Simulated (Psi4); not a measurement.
# CH$_{4}$Si: excited-state calculation

CH$_{4}$Si, SMILES C=[SiH2], computed with TDDFT (wB97X)/cc-pVQZ, RKS (Psi4 1.11).

The geometry comes from this level: GFN2-xTB.

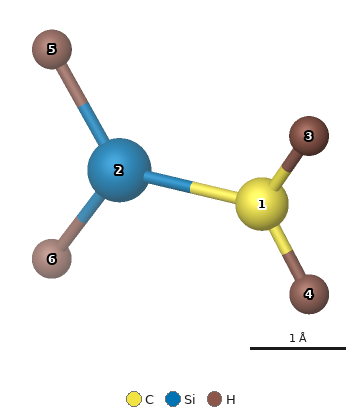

The structure (ball-and-stick view, seen at a tilt; atoms are numbered from 1 in the order of the input).

**Results in brief**

| quantity | value |
| --- | --- |
| outcome | converged |
| total energy | −329.948809 hartree |
| basis functions | 234 |
| HOMO | −8.70 eV |
| LUMO | 0.65 eV |
| dipole moment | 0.95 D |
| lowest excitation | 4.95 eV |
| hardware | 1 thread of Intel Xeon @ 2.50GHz (Skylake/Cascade Lake), 16 GiB of memory available, shared host |
| wall time | 3.8 min |
| peak memory | 1.3 GiB |

**Input file (calc.in)**
```python
memory 1600 mb

molecule system {
  0 1
  C     -0.738690    -0.547160    -0.265100
  Si     0.611270     0.451760     0.218260
  H     -1.408510    -0.996610     0.448130
  H     -0.962920    -0.758160    -1.296740
  H      0.952980     0.765970     1.600750
  H      1.545870     1.084200    -0.705300
  symmetry c1
}

set {
  basis                cc-pVQZ
  puream               true
  scf_type             df
  dft_radial_points    99
  dft_spherical_points 590
  save_jk              true
}

from psi4.driver.procrouting.response.scf_response import tdscf_excitations
result, w = energy('wb97x', return_wfn=True)
states = tdscf_excitations(w, states=4, tda=False)
```

Run as:
```bash
psi4 calc.in calc.out -n 1
```

**Log**
```
Psi4 1.11 release

   => Loading Basis Set <=

    Name: CC-PVQZ
    Role: ORBITAL
    Keyword: BASIS

         ---------------------------------------------------------
                                   SCF
                              RKS Reference
                        1 Threads,   1525 MiB Core
         ---------------------------------------------------------

  ==> Geometry <==

    Molecular point group: c1
    Full point group: C1

    Geometry (in Angstrom), charge = 0, multiplicity = 1:

       Center              X                  Y                   Z               Mass
    ------------   -----------------  -----------------  -----------------  -----------------
         C           -0.928781571115    -0.687340218724    -0.332638520302    12.000000000000
         SI           0.421178428885     0.311579781276     0.150721479698    27.976926534650
         H           -1.598601571115    -1.136790218724     0.380591479698     1.007825032230
         H           -1.153011571115    -0.898340218724    -1.364278520302     1.007825032230
         H            0.762888428885     0.625789781276     1.533211479698     1.007825032230
         H            1.355778428885     0.944019781276    -0.772838520302     1.007825032230

  Running in c1 symmetry.

  Rotational constants: A =      3.68811  B =      0.47025  C =      0.41707 [cm^-1]
  Rotational constants: A = 110566.71003  B =  14097.75647  C =  12503.50421 [MHz]
  Nuclear repulsion =   50.789467282495202

  Charge       = 0
  Multiplicity = 1
  Electrons    = 24
  Nalpha       = 12
  Nbeta        = 12

  ==> Algorithm <==

  SCF Algorithm Type is DF.
  DIIS enabled.
  MOM disabled.
  Fractional occupation disabled.
  Guess Type is SAD.
  Energy threshold   = 1.00e-06
  Density threshold  = 1.00e-06
  Integral threshold = 1.00e-12

  ==> Primary Basis <==

  Basis Set: CC-PVQZ
    Blend: CC-PVQZ
    Number of shells: 72
    Number of basis functions: 234
    Number of Cartesian functions: 284
    Spherical Harmonics?: true
    Max angular momentum: 4

  ==> DFT Potential <==

   => LibXC <=

    Version 7.1.2

   => Composite Functional: WB97X <=

    wB97X Hyb-GGA Exchange-Correlation Functional

    Deriv               =              1
    GGA                 =           TRUE
    Meta                =          FALSE

    Exchange Hybrid     =           TRUE
    MP2 Hybrid          =          FALSE

   => Exchange-Correlation Functionals <=

    1.0000   wB97X range-separated functional

   => Exact (HF) Exchange <=

    0.8423            HF,LR [omega = 0.3000]
    0.1577               HF

   => LibXC Density Thresholds  <==

    XC_HYB_GGA_XC_WB97X:  1.00E-14

   => Molecular Quadrature <=

    Radial Scheme          =       TREUTLER
    Pruning Scheme         =           NONE
    Nuclear Scheme         =       TREUTLER

    Blocking Scheme        =         OCTREE
    BS radius alpha        =              1
    Pruning alpha          =              1
    Radial Points          =             99
    Spherical Points       =            590
    Total Points           =         336493
    Total Blocks           =           2474
    Max Points             =            256
    Max Functions          =            232
    Weights Tolerance      =       1.00E-15

   => Loading Basis Set <=

    Name: (CC-PVQZ AUX)
    Role: JKFIT
    Keyword: DF_BASIS_SCF

  ==> Integral Setup <==

  DFHelper Memory: AOs need 0.561 GiB; user supplied 0.561 GiB.
  SCF_SUBTYPE=INCORE selected. In-core MEM_DF algorithm will be used.
  Using in-core AOs.

  ==> MemDFJK: Density-Fitted J/K Matrices <==

    J tasked:                   Yes
    K tasked:                   Yes
    wK tasked:                  Yes
    Omega:                3.000E-01
    Memory [MiB]:               574
    Algorithm:                 Core
    Schwarz Cutoff:           1E-12
    Mask sparsity (%):       2.7248
    Fitting Condition:        1E-10

   => Auxiliary Basis Set <=

  Basis Set: (CC-PVQZ AUX)
    Blend: CC-PVQZ-JKFIT
    Number of shells: 120
    Number of basis functions: 458
    Number of Cartesian functions: 597
    Spherical Harmonics?: true
    Max angular momentum: 5

  Cached 25.0% of DFT collocation blocks in 0.439 [GiB].

  Minimum eigenvalue in the overlap matrix is 1.2272522114E-04.
  Reciprocal condition number of the overlap matrix is 1.6715459242E-05.
    Using symmetric orthogonalization.

  ==> Pre-Iterations <==

  SCF Guess: Superposition of Atomic Densities via on-the-fly atomic UHF (no occupation information).

   -------------------------
    Irrep   Nso     Nmo
   -------------------------
     A        234     234
   -------------------------
    Total     234     234
   -------------------------

  ==> Iterations <==

                           Total Energy        Delta E     RMS |[F,P]|

   @DF-RKS iter SAD:  -329.25627324832527   -3.29256e+02   0.00000e+00
   @DF-RKS iter   1:  -329.74438232568292   -4.88109e-01   2.65498e-03 ADIIS/DIIS
   @DF-RKS iter   2:  -329.71735259919484    2.70297e-02   2.63748e-03 ADIIS/DIIS
   @DF-RKS iter   3:  -329.94686807618945   -2.29515e-01   2.05815e-04 ADIIS/DIIS
   @DF-RKS iter   4:  -329.94859540560998   -1.72733e-03   6.56516e-05 DIIS
   @DF-RKS iter   5:  -329.94878566896898   -1.90263e-04   1.76494e-05 DIIS
   @DF-RKS iter   6:  -329.94880630969328   -2.06407e-05   5.50497e-06 DIIS
   @DF-RKS iter   7:  -329.94880879411437   -2.48442e-06   1.64551e-06 DIIS
   @DF-RKS iter   8:  -329.94880911805211   -3.23938e-07   3.92235e-07 DIIS
  Energy and wave function converged.

  ==> Post-Iterations <==

   Electrons on quadrature grid:
      Ntotal   =   23.9999999708 ; deviation = -2.921e-08

    Orbital Energies [Eh]
    ---------------------

    Doubly Occupied:

       1A    -66.147285     2A    -10.248308     3A     -5.392023
       4A     -3.751739     5A     -3.747592     6A     -3.744951
       7A     -0.796069     8A     -0.634662     9A     -0.527288
      10A     -0.463068    11A     -0.461836    12A     -0.319887

    Virtual:

      13A      0.023825    14A      0.090669    15A      0.119653
      16A      0.142984    17A      0.148705    18A      0.156222
      19A      0.189054    20A      0.203117    21A      0.214347
      22A      0.221166    23A      0.245497    24A      0.280147
      25A      0.320223    26A      0.335942    27A      0.346495
      28A      0.356431    29A      0.424774    30A      0.450413
      31A      0.454903    32A      0.486549    33A      0.516299
      34A      0.522515    35A      0.539834    36A      0.573829
      37A      0.659429    38A      0.682454    39A      0.693014
      40A      0.708391    41A      0.718175    42A      0.738762
      43A      0.742325    44A      0.763614    45A      0.793155
      46A      0.819644    47A      0.840294    48A      0.845445
      49A      0.864972    50A      0.907101    51A      0.918867
      52A      0.922807    53A      0.949835    54A      1.008911
      55A      1.011511    56A      1.029957    57A      1.042830
      58A      1.059832    59A      1.093991    60A      1.108885
      61A      1.136781    62A      1.137453    63A      1.152093
      64A      1.203965    65A      1.266941    66A      1.305815
      67A      1.366526    68A      1.436537    69A      1.509175
      70A      1.557977    71A      1.654655    72A      1.707732
      73A      1.776489    74A      1.810448    75A      1.814062
      76A      1.836978    77A      1.840308    78A      1.862156
      79A      1.915835    80A      1.950112    81A      1.954624
      82A      1.975514    83A      2.061135    84A      2.065725
      85A      2.074570    86A      2.081450    87A      2.090563
      88A      2.120816    89A      2.132243    90A      2.161504
      91A      2.199259    92A      2.201850    93A      2.212376
      94A      2.248604    95A      2.249622    96A      2.272397
      97A      2.297994    98A      2.303490    99A      2.360328
     100A      2.366225   101A      2.390438   102A      2.420995
     103A      2.448489   104A      2.456533   105A      2.480045
     106A      2.487796   107A      2.539961   108A      2.558997
     109A      2.607953   110A      2.634571   111A      2.644174
     112A      2.658117   113A      2.701556   114A      2.722350
     115A      2.730714   116A      2.791855   117A      2.877195
     118A      2.916855   119A      2.951424   120A      2.953680
     121A      3.035923   122A      3.052860   123A      3.104183
     124A      3.143889   125A      3.160968   126A      3.279089
     127A      3.299218   128A      3.369335   129A      3.407329
     130A      3.467442   131A      3.495240   132A      3.522146
     133A      3.576245   134A      3.609911   135A      3.663249
     136A      3.678847   137A      3.746082   138A      3.907598
     139A      3.922889   140A      4.109834   141A      4.276925
     142A      5.041881   143A      5.229740   144A      5.261218
     145A      5.330648   146A      5.352887   147A      5.358859
     148A      5.420451   149A      5.466741   150A      5.632595
     151A      5.791006   152A      5.874221   153A      5.923864
     154A      5.933994   155A      5.934590   156A      5.971852
     157A      5.986670   158A      6.019027   159A      6.059626
     160A      6.074023   161A      6.101087   162A      6.128955
     163A      6.183337   164A      6.215257   165A      6.236242
     166A      6.289936   167A      6.296197   168A      6.319372
     169A      6.372997   170A      6.397996   171A      6.414334
     172A      6.443807   173A      6.446662   174A      6.591087
     175A      6.593669   176A      6.610368   177A      6.622695
     178A      6.742848   179A      6.764130   180A      6.846064
     181A      6.937647   182A      6.982287   183A      6.986658
     184A      7.010106   185A      7.332638   186A      7.456672
     187A      7.480533   188A      7.522834   189A      7.618628
     190A      7.656809   191A      7.658978   192A      7.686998
     193A      7.726159   194A      7.777358   195A      7.894684
     196A      7.916381   197A      7.924920   198A      7.980337
     199A      8.048071   200A      8.093177   201A      8.108834
     202A      8.175254   203A      8.207934   204A      8.278755
     205A      8.287452   206A      8.322744   207A      8.327993
     208A      8.402088   209A      8.419830   210A      8.509204
     211A      8.583481   212A      8.651935   213A      8.711905
     214A      8.721388   215A      8.766336   216A      8.817647
     217A      8.854833   218A      8.880477   219A      8.997434
     220A      9.091964   221A      9.216207   222A      9.309400
     223A      9.994598   224A     10.014815   225A     10.036110
     226A     10.090868   227A     10.294158   228A     10.631190
     229A     10.740535   230A     10.861038   231A     11.562905
     232A     12.507746   233A     12.554771   234A     24.209205

    Final Occupation by Irrep:
              A
    DOCC [    12 ]
    NA   [    12 ]
    NB   [    12 ]

  @DF-RKS Final Energy:  -329.94880911805211

   => Energetics <=

    Nuclear Repulsion Energy =             50.7894672824952025
    One-Electron Energy =                -555.3053608014690781
    Two-Electron Energy =                 194.9007346925081379
    DFT Exchange-Correlation Energy =     -20.3336502915863484
    Empirical Dispersion Energy =           0.0000000000000000
    VV10 Nonlocal Energy =                  0.0000000000000000
    Total Energy =                       -329.9488091180521110

Computation Completed

Properties will be evaluated at   0.000000,   0.000000,   0.000000 [a0]

Properties computed using the SCF density matrix

 Multipole Moments:

 ------------------------------------------------------------------------------------
     Multipole            Electronic (a.u.)      Nuclear  (a.u.)        Total (a.u.)
 ------------------------------------------------------------------------------------

 L = 1.  Multiply by 2.5417464519 to convert [e a0] to [Debye]
 Dipole X            :          0.8732462           -0.5841856            0.2890606
 Dipole Y            :          0.6434454           -0.4294313            0.2140141
 Dipole Z            :          0.3091586           -0.2060642            0.1030943
 Magnitude           :                                                    0.3741477

 ------------------------------------------------------------------------------------

	total time  =         42 seconds =       0.70 minutes

******************************************************************************************
**********                               WARNING                                **********
**********       The names of excited state variables changed between 1.5       **********
**********     and 1.6. For a quick solution, remove the symmetry specifier     **********
**********   from the variable name. For full details, see 'Notes on Psivars'   **********
**********                        in the documentation.                         **********
******************************************************************************************

         ---------------------------------------------------------
                         TDSCF excitation energies
         ---------------------------------------------------------

  ==> Options <==

     Residual threshold  : 1.0000e-04
     Initial guess       : denominators
     Reference           : RHF
     Solver type         : RPA (Hamiltonian)

  ==> Requested Excitations <==

      4 singlet states with A symmetry

  ==> Seeking the lowest 4 singlet states with A symmetry

                        Generalized Hamiltonian Solver

  ==> Options <==

    Max number of iterations        = 60
    Eigenvector tolerance           = 1.0000e-04
    Max number of expansion vectors = 800

  => Iterations <=
                              Max[D[value]]     Max[|R|]   # vectors
  HamiltonianSolver iter   1:   2.61006e-01  3.19092e-01     16
  HamiltonianSolver iter   2:   3.15828e-02  8.50594e-02     24
  HamiltonianSolver iter   3:   1.55733e-03  2.07949e-02     32
  HamiltonianSolver iter   4:   6.40630e-05  3.83363e-03     40
  HamiltonianSolver iter   5:   2.21929e-06  9.09763e-04     48
  HamiltonianSolver iter   6:   9.93102e-08  1.55572e-04     56
  HamiltonianSolver iter   7:   1.68271e-08  3.42246e-05     60      Converged

******************************************************************************************
**********                               WARNING                                **********
**********  Length-gauge rotatory strengths are **NOT** gauge-origin invariant  **********
******************************************************************************************

                                    Excitation Energy         Total Energy        Oscillator Strength             Rotatory Strength
     #   Sym: GS->ES (Trans)        au              eV              au          au (length)    au (velocity)    au (length)    au (velocity)
    ---- -------------------- --------------- --------------- --------------- --------------- --------------- --------------- ---------------
     1        A->A (1 A)       0.18182         4.94765        -329.76699       0.2467          0.2407         -0.0000         -0.0000
     2        A->A (1 A)       0.22243         6.05264        -329.72638       0.1136          0.1162         -0.0000         -0.0000
     3        A->A (1 A)       0.24947         6.78854        -329.69933       0.0088          0.0083          0.0000          0.0000
     4        A->A (1 A)       0.25384         6.90723        -329.69497       0.0000          0.0000         -0.0000         -0.0000

Contributing excitations and de-excitations
Only contributions with abs(coeff) > 1.00e-01 will be printed:

Excited State    1 (1 A):   0.18182 au   250.59 nm f = 0.2467
  Sums of squares: Xssq =  1.025360e+00; Yssq =  2.536022e-02; Xssq - Yssq =  1.000000e+00
     10a  ->  14a    -0.111955 ( 1.253%)
     12a  ->  13a     0.989051 (97.822%)
     12a  <-  13a    -0.116648 ( 1.361%)

Excited State    2 (1 A):   0.22243 au   204.84 nm f = 0.1136
  Sums of squares: Xssq =  1.002411e+00; Yssq =  2.410506e-03; Xssq - Yssq =  1.000000e+00
     12a  ->  14a    -0.979128 (95.869%)
     12a  ->  23a     0.153046 ( 2.342%)

Excited State    3 (1 A):   0.24947 au   182.64 nm f = 0.0088
  Sums of squares: Xssq =  1.001034e+00; Yssq =  1.033684e-03; Xssq - Yssq =  1.000000e+00
     10a  ->  13a    -0.388516 (15.094%)
     12a  ->  15a     0.908588 (82.553%)

Excited State    4 (1 A):   0.25384 au   179.50 nm f = 0.0000
  Sums of squares: Xssq =  1.000925e+00; Yssq =  9.248350e-04; Xssq - Yssq =  1.000000e+00
     11a  ->  13a    -0.217976 ( 4.751%)
     12a  ->  16a    -0.572970 (32.829%)
     12a  ->  18a    -0.772404 (59.661%)
     12a  ->  26a    -0.156837 ( 2.460%)

******************************************************************************************
**********                               WARNING                                **********
**********       The names of excited state variables changed between 1.5       **********
**********     and 1.6. For a quick solution, remove the symmetry specifier     **********
**********   from the variable name. For full details, see 'Notes on Psivars'   **********
**********                        in the documentation.                         **********
******************************************************************************************

    Psi4 run time: 0:03:44.55
```

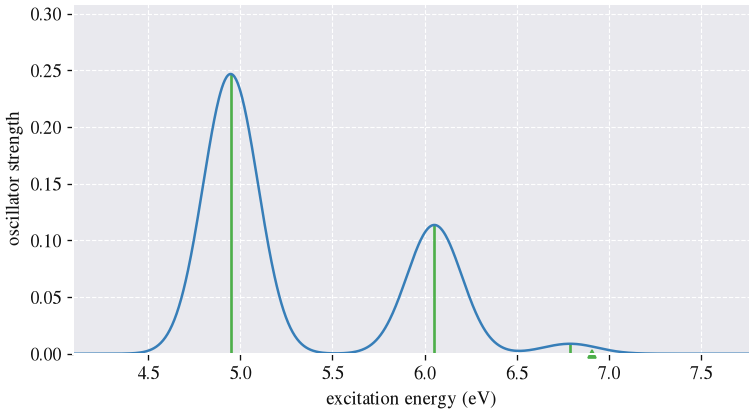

Computed excitations as sticks (degenerate states added up, dark ones marked on the axis), with a Gaussian envelope of 0.35 eV full width at half maximum, scaled to the tallest. Of the 4 states the lowest lies at 4.95 eV (f = 0.247); the strongest line is at 4.95 eV, or 251 nm (f = 0.247).

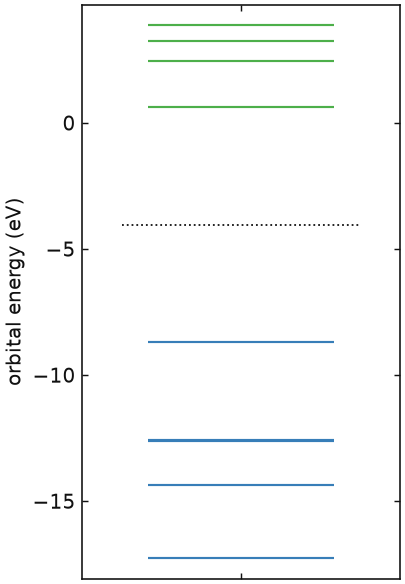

Orbital energies near the frontier; the dotted line parts filled from empty levels, and levels within 0.02 eV of each other stand side by side. Highest filled −8.70 eV, lowest empty 0.65 eV, 9.35 eV apart.
